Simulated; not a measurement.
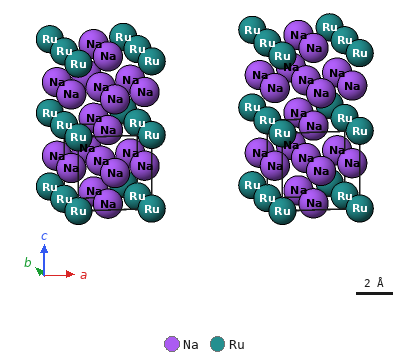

Two geometries of a crystal of Na$_{3}$Ru (built on the Cu3Au (L1_2)_221 type) (coarse preliminary run), drawn at one scale. One is the start of a relaxation, the other its converged end. Style: spheres-only. Shown: the cell of the calculation, repeated 1 × 2 × 2 with one cell outlined, slightly off an axis.

These are results of DFT r2SCAN, scalar-relativistic, plane waves, PAW, not measurements. Set-up: plane-wave cutoff 500 eV; k-point mesh 4 × 4 × 4; occupations gaussian; smearing width 0.1 eV; no spin polarisation; cell and atoms relaxed; force threshold 0.04 eV/Å; at most 70 steps.

Q: Which one is relaxed?

A: The right one is the relaxed one. Case: Cu3Au (L1_2) type (Pm-3m, No. 221). The atoms keep their places relative to the cell (all moves are under 0.005 Å). The drawn cell changes as follows: a = b = c 4.187 → 4.416 Å (+5.5 %); the volume changes by +17.3 %. Near-neighbour distances that change, for instance: Na–Na 2.961 → 3.123 Å, Na–Ru 2.961 → 3.123 Å. The space group stays Pm-3m (No. 221). Over 2 accepted moves (3 points after the start) the energy falls by 56.7 meV per atom. All forces vanish by symmetry, so only the cell relaxes. Pressure: 6.29 GPa at the start and 0.21 GPa at the end. The SCF was repeated once at an unchanged geometry on a basis and grid sized afresh for the cell, which shifted the energy by 1.1 meV per atom at most.

Limits of the set-up: the k-point mesh is coarse for a cell with partly filled bands.

Cost: the r2SCAN cell relaxation behind this (4 atoms in its input) took 19 s on one thread of Arm Neoverse V1, with a peak memory of 0.52 GiB. Launch command: `dft run input.yaml --threads 1 --pin off --max-ram 2560MiB --backend cpu --events-out ev --progress --plain --runs-dir out`. The host was shared, and the program was a development build.
